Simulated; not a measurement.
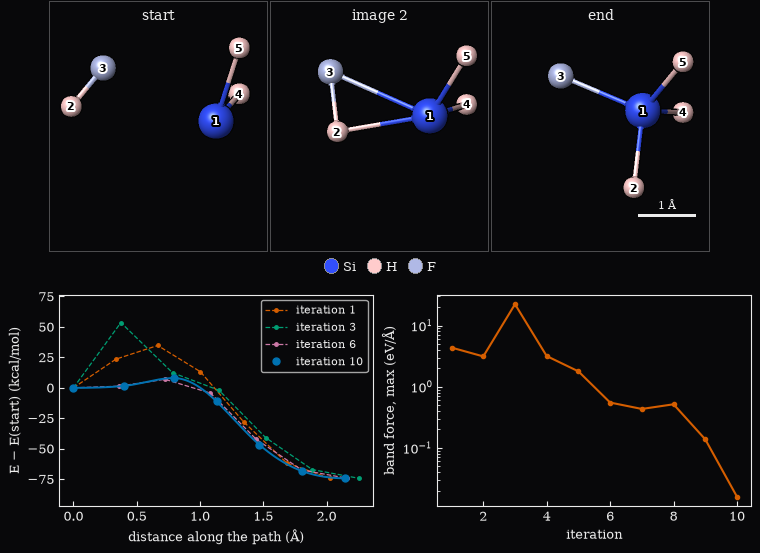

A nudged-elastic-band calculation for SiH3F, made up of SiH2 and HF. Images are numbered from 0 (start) to 6 (end). The plot follows the band through its iterations. Style: ball-and-stick. Shown from a free direction.

Method: RKS PBE0-D4/def2-SVP.

Input file:
```yaml
crystal:
  periodic: [false, false, false]
  atoms:
    - {symbol: Si, position_ang: [-0.729115, 0.041143, 0.663773]}
    - {symbol: H, position_ang: [0.349768, -1.343509, -1.233818]}
    - {symbol: F, position_ang: [0.701509, -0.524890, -0.974219]}
    - {symbol: H, position_ang: [0.480753, 0.404190, 1.508830]}
    - {symbol: H, position_ang: [-0.802915, 1.423066, 0.035633]}
basis:
  gaussian: {orbitals: def2-SVP}
hamiltonian: {xc: pbe0, dispersion: d4}
neb:
  images: 5
  climbing: true
  max_iterations: 40
  initial_path: idpp
  final_atoms:
    - {symbol: Si, position_ang: [-0.031664, -0.004212, 0.024720]}
    - {symbol: H, position_ang: [-0.696836, -1.291384, -0.285729]}
    - {symbol: F, position_ang: [1.223249, 0.162495, -0.953573]}
    - {symbol: H, position_ang: [0.462260, 0.003427, 1.421719]}
    - {symbol: H, position_ang: [-0.957008, 1.129674, -0.206937]}
```

Launched with:
```bash
dft run in.yaml --threads 2 --pin off --events-out ev --progress --plain --max-ram 4352MiB
```

How did the profile develop, and is the result final?

The run is converged, with reservations. The band converged in 10 iterations. The largest component of the band force went from 4.4 to 0.016 eV/Å. The climbing image converged on the top of the path. Its curvatures weren't checked. The largest force component is 0.17 eV/Å at the start and 0.74 eV/Å at the end; unless such forces sit on atoms held in place, that end is no minimum, and the barrier measured from it can be far off. The first iteration put the highest image at 34.8 kcal/mol. The energy climbs by 8.0 kcal/mol to image 2 and then falls by 82.3 kcal/mol, so the end point sits at −74.3 kcal/mol.

Limits of the set-up: the start holds two separate molecules, 2.2 Å apart at their closest, whose relative position is a soft coordinate.

The run behind this (5 atoms in its input) took 25 s (wall time) on 2 threads of Intel Xeon Platinum 8488C. The host was shared with other jobs. The program was a development build.
